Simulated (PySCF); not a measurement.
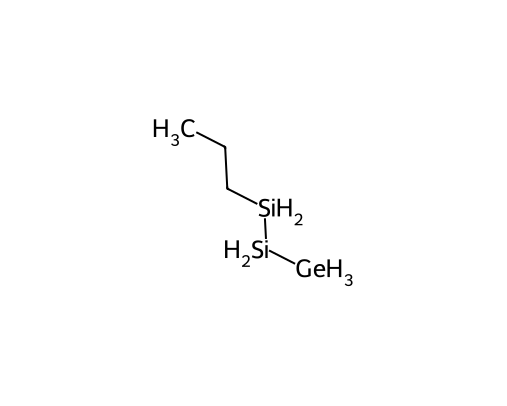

> Give its SMILES.

CCC[SiH2][SiH2][GeH3]

> Give the formula, hydrogens included.

C3H14GeSi2.

> An optimisation with PBE0-D3(BJ)/def2-SVP gave a structure of which point group?

C1. Other conformers may differ.

The parts below concern this one geometry. Atoms keep their numbers from picture to picture. The computed structure is the end point of a PBE0-D3(BJ)/def2-SVP optimisation. No frequency run is at hand to confirm it as a minimum.

### Shape

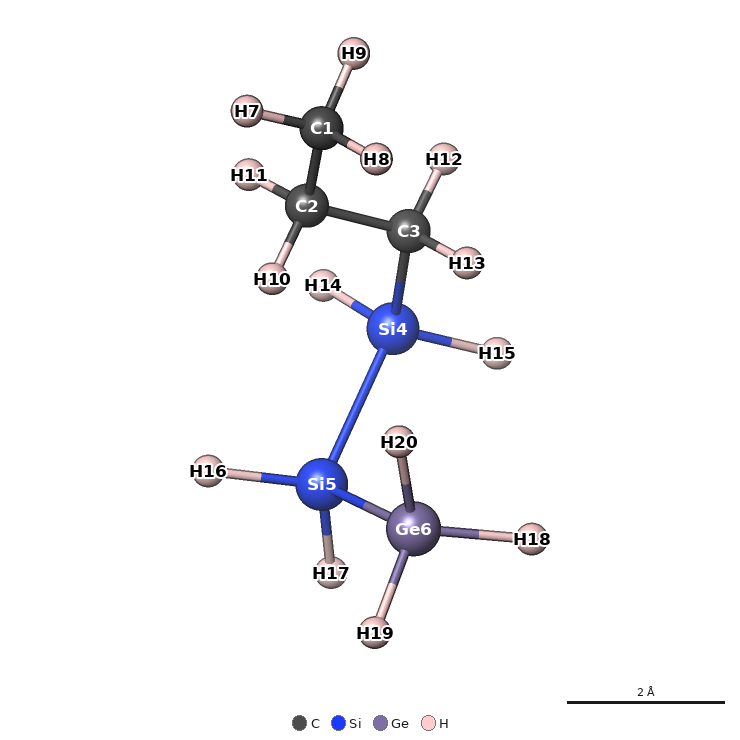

Numbered structure. No frequency run is at hand to confirm it as a minimum.

What are the angles C1–C2–H11, C2–C1–H7, C2–C3–Si4, C3–C2–H10, C3–C2–H11, C3–Si4–Si5, Si4–C3–H13, Si4–Si5–H17, Si5–Si4–H14, Si5–Si4–H15, Si5–Ge6–H18, Ge6–Si5–H16?

| angle | degrees |
| --- | --- |
| C1–C2–H11 | 109.6 |
| C2–C1–H7 | 111.6 |
| C2–C3–Si4 | 114.1 |
| C3–C2–H10 | 109.5 |
| C3–C2–H11 | 109.5 |
| C3–Si4–Si5 | 109.2 |
| Si4–C3–H13 | 107.7 |
| Si4–Si5–H17 | 111.5 |
| Si5–Si4–H14 | 110.0 |
| Si5–Si4–H15 | 108.3 |
| Si5–Ge6–H18 | 110.4 |
| Ge6–Si5–H16 | 108.5 |

### Bond orders

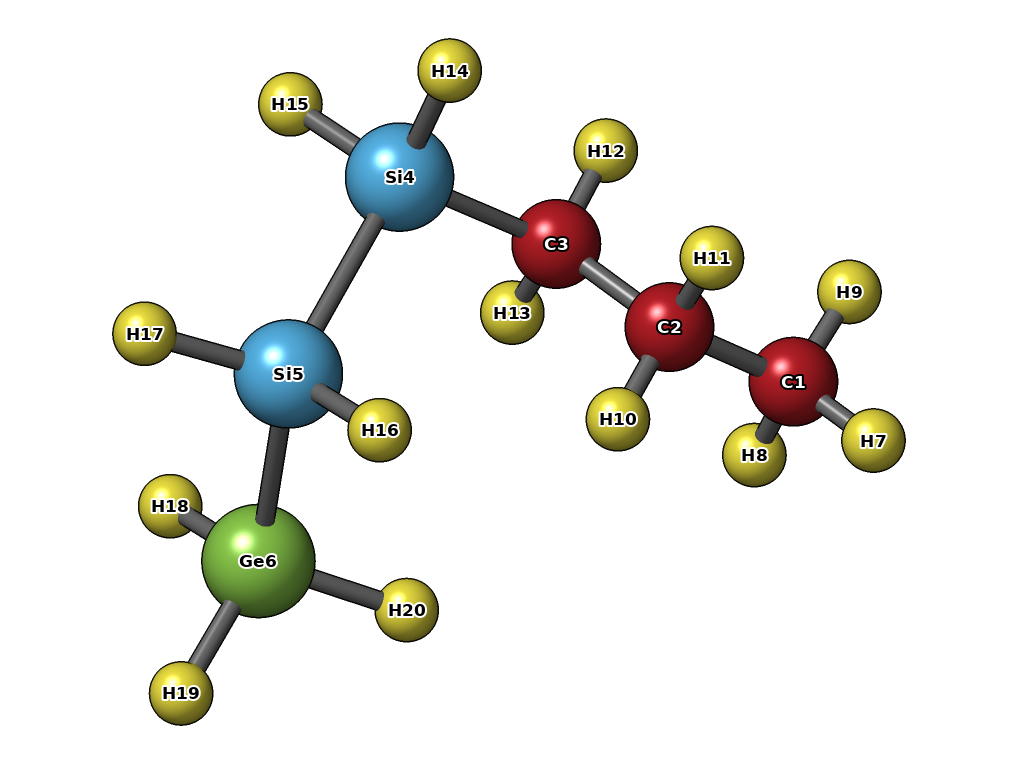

The thickness of each stick grows with its Mayer bond order. No frequency run is at hand to confirm it as a minimum. Computed with PBE0/pcSseg-0 (PySCF 2.14.0).

List the Mayer bond orders of C1–C2, C2–C3, C3–Si4, Si4–Si5, Si5–Ge6 (bonds between heavy atoms, one of each equivalent set).

```json
{"bond": "C1–C2", "Mayer order": "0.99", "length (Å)": "1.521"}
{"bond": "C2–C3", "Mayer order": "0.95", "length (Å)": "1.528"}
{"bond": "C3–Si4", "Mayer order": "0.80", "length (Å)": "1.891"}
{"bond": "Si4–Si5", "Mayer order": "0.90", "length (Å)": "2.348"}
{"bond": "Si5–Ge6", "Mayer order": "0.90", "length (Å)": "2.384"}
```

### NMR shielding

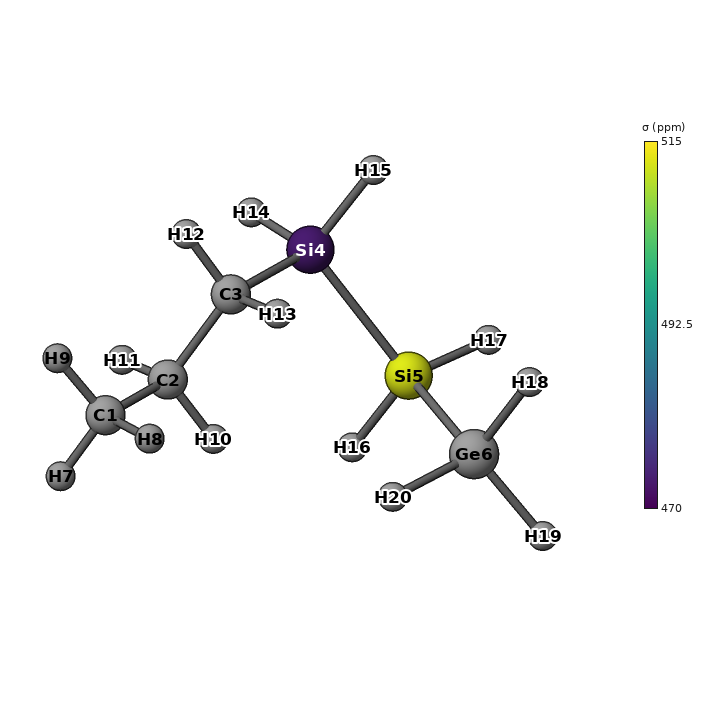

Atoms are coloured by their isotropic NMR shieldings (Si only, the others grey). No frequency run is at hand to confirm it as a minimum. Method: GIAO PBE0/aug-cc-pVDZ NMR shielding, non-relativistic, gas phase (PySCF 2.14.0).

List the isotropic NMR shieldings of the Si atoms.

```csv
atom,σ (ppm)
Si4,473.4
Si5,512.3
```

### Electronic properties

No frequency run is at hand to confirm it as a minimum. Method: PBE0/pcSseg-0, gas phase (PySCF 2.14.0).

> Give the dipole moment at this level.

0.88 D.

> Estimate the HOMO energy (Kohn–Sham orbital).

−8.22 eV.

> Give the LUMO energy (Kohn–Sham orbital) at this level.

0.07 eV.

Wall times with 20 atoms in the input: PBE0/pcSseg-0 NMR shielding, 15 s; PBE0/aug-cc-pVDZ NMR shielding, 76 s; PBE0-D3(BJ)/def2-SVP geometry optimisation, 3.4 min. They ran on one thread (processor not recorded). The times give a sense of scale, and aren't a controlled comparison.
